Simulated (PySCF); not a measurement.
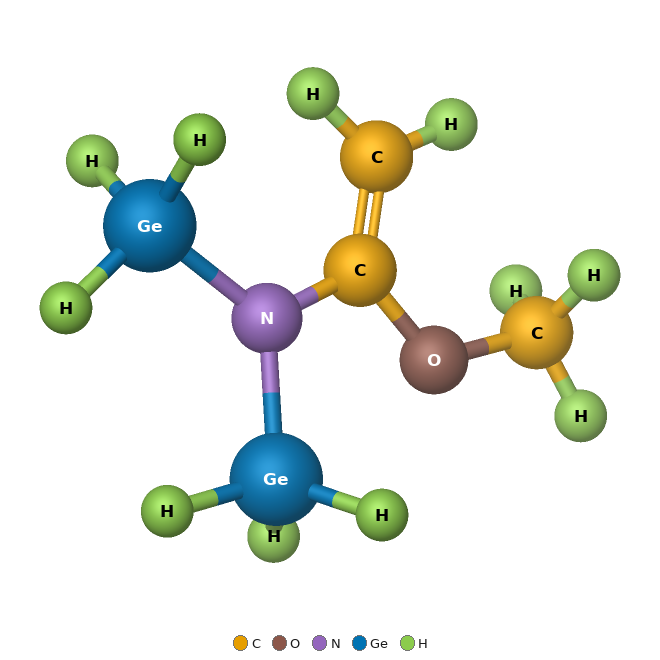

Ball-and-stick drawing of a structure. Multiple sticks mark multiple bonds (one Kekulé form).

Computed geometry: GFN2-xTB optimisation. No frequency run is at hand to confirm it as a minimum.

**Which formula does it have?**

C₃H₁₁Ge₂NO, 18 atoms: 3 carbon, 11 hydrogen, 2 germanium, 1 nitrogen and 1 oxygen.

**Give the symmetry (Schoenflies symbol).**

Cs.

**Name functional groups in it.**

Among them: ether, alkene.

**Count the bonded pairs by element.**

6 Ge–H, 5 C–H, 2 C–O, 2 Ge–N, 1 C–C, 1 C–N.

The parts below concern this one geometry. Atoms keep their numbers from picture to picture.

### Shape

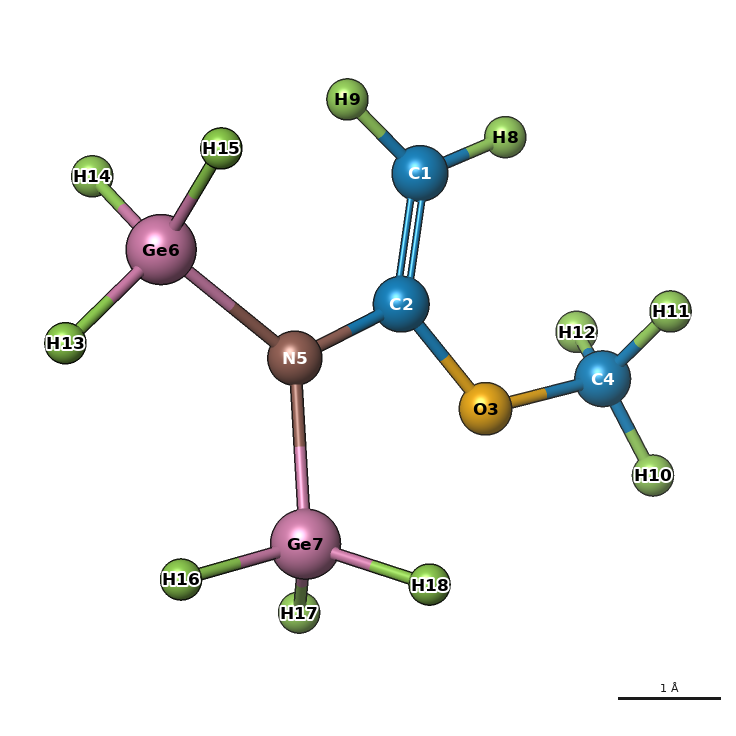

The atoms are numbered. No frequency run is at hand to confirm it as a minimum.

Give these bond angles: C1–C2–N5, C2–C1–H8, C2–C1–H9, C2–O3–C4, C2–N5–Ge6, O3–C4–H10, O3–C4–H11, N5–Ge6–H13, N5–Ge6–H14, N5–Ge7–H16, N5–Ge7–H17, Ge6–N5–Ge7.

| angle | degrees |
| --- | --- |
| C1–C2–N5 | 126.2 |
| C2–C1–H8 | 122.9 |
| C2–C1–H9 | 119.8 |
| C2–O3–C4 | 118.8 |
| C2–N5–Ge6 | 120.8 |
| O3–C4–H10 | 106.0 |
| O3–C4–H11 | 111.1 |
| N5–Ge6–H13 | 105.3 |
| N5–Ge6–H14 | 109.6 |
| N5–Ge7–H16 | 103.6 |
| N5–Ge7–H17 | 111.1 |
| Ge6–N5–Ge7 | 126.2 |

### Electronic properties

No frequency run is at hand to confirm it as a minimum. Properties computed with PBE0/pcSseg-1, gas phase (PySCF 2.14.0).

**Estimate the HOMO energy (Kohn–Sham orbital).**

−5.86 eV.

**What is the HOMO–LUMO gap?**

6.49 eV.

**What is the dipole moment?**

0.98 D.

### NMR shielding

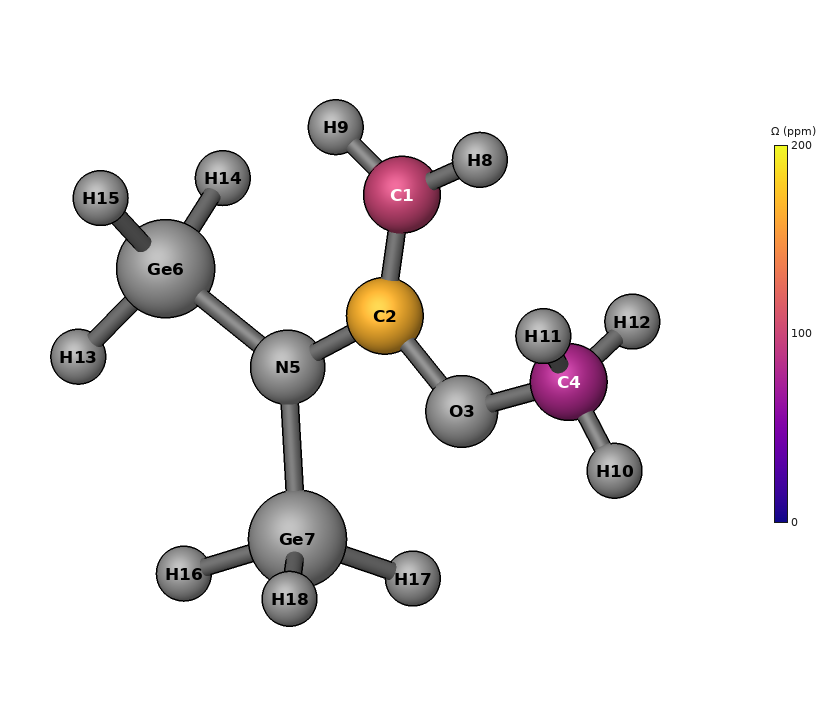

The C atoms are coloured by the span of their shielding tensor. No frequency run is at hand to confirm it as a minimum. Method: GIAO PBE0/pcSseg-1 NMR shielding, non-relativistic, gas phase (PySCF 2.14.0). Principal shieldings σ11 ≤ σ22 ≤ σ33, span Ω = σ33 − σ11, skew κ = 3(σiso − σ22)/Ω.

**Which C atom has the most anisotropic shielding?**

C2, with a span of 167 ppm.

Give the shielding tensors of the C atoms.

```json
{"atom": "C1", "σ11": "73.6", "σ22": "142.7", "σ33": "173.8", "σiso": "130.0", "Ω": "100.2", "κ": "−0.38"}
{"atom": "C2", "σ11": "−81.2", "σ22": "47.0", "σ33": "86.0", "σiso": "17.3", "Ω": "167.2", "κ": "−0.53"}
{"atom": "C4", "σ11": "101.2", "σ22": "110.2", "σ33": "182.2", "σiso": "131.2", "Ω": "81.0", "κ": "0.78"}
```

Shieldings and span in ppm.

### Quadrupole coupling

No frequency run is at hand to confirm it as a minimum. Electric field gradients from the ground-state density, PBE0/pcSseg-1 (PySCF 2.14.0), non-relativistic apart from any core potentials.

Give the largest field-gradient component, the quadrupole coupling constant and the asymmetry for 17O at O3 (Q = −25.6 mb), 14N at N5 (Q = 20.44 mb), 73Ge at Ge6 (Q = −196 mb), 73Ge at Ge7 (Q = −196 mb).

| atom | V_zz (a.u.) | e²qQ/h (MHz) | η |
| --- | --- | --- | --- |
| O3 | 1.870 | −11.25 | 0.82 |
| N5 | −0.831 | −3.99 | 0.29 |
| Ge6 | 1.201 | −55.3 | 0.04 |
| Ge7 | 1.297 | −59.7 | 0.24 |

### Bond orders

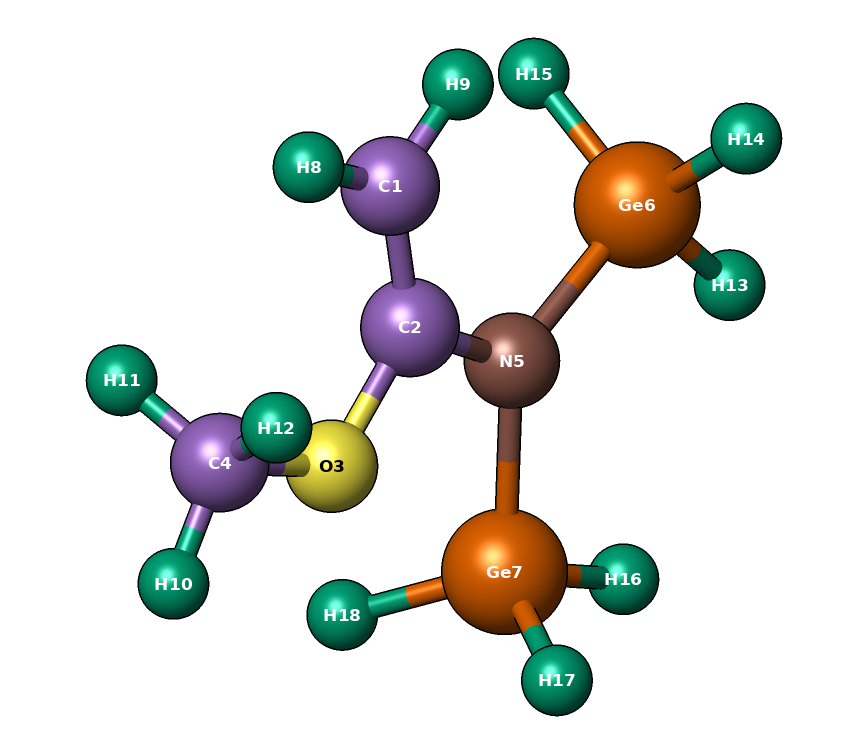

Every bond is drawn as one stick. No frequency run is at hand to confirm it as a minimum. Computed with PBE0/pcSseg-1 (PySCF 2.14.0).

**Which bond has the highest Mayer bond order?**

C1–C2, 1.80, at a length of 1.331 Å.

List the Mayer bond orders of C1–C2, C1–H8, C1–H9, C2–O3, C2–N5, O3–C4, C4–H10, C4–H11, N5–Ge6, N5–Ge7, Ge6–H13, Ge6–H14, Ge7–H16, Ge7–H17 (one bond of each equivalent set).

```json
{"bond": "C1–C2", "Mayer order": "1.80", "length (Å)": "1.331"}
{"bond": "C1–H8", "Mayer order": "0.93", "length (Å)": "1.072"}
{"bond": "C1–H9", "Mayer order": "0.93", "length (Å)": "1.077"}
{"bond": "C2–O3", "Mayer order": "0.93", "length (Å)": "1.375"}
{"bond": "C2–N5", "Mayer order": "0.98", "length (Å)": "1.374"}
{"bond": "O3–C4", "Mayer order": "0.90", "length (Å)": "1.405"}
{"bond": "C4–H10", "Mayer order": "0.97", "length (Å)": "1.088"}
{"bond": "C4–H11", "Mayer order": "0.96", "length (Å)": "1.094"}
{"bond": "N5–Ge6", "Mayer order": "0.76", "length (Å)": "1.823"}
{"bond": "N5–Ge7", "Mayer order": "0.75", "length (Å)": "1.843"}
{"bond": "Ge6–H13", "Mayer order": "0.97", "length (Å)": "1.492"}
{"bond": "Ge6–H14", "Mayer order": "0.94", "length (Å)": "1.501"}
{"bond": "Ge7–H16", "Mayer order": "0.95", "length (Å)": "1.503"}
{"bond": "Ge7–H17", "Mayer order": "0.94", "length (Å)": "1.496"}
```

The geometry is semi-empirical. Around Ge such bond lengths and angles can be off by a tenth of an ångström or more and by several degrees, and values that hang on the shape move with them.

The PBE0/pcSseg-1 NMR shielding run behind this (18 atoms in its input) took 54 s on one thread (processor not recorded).
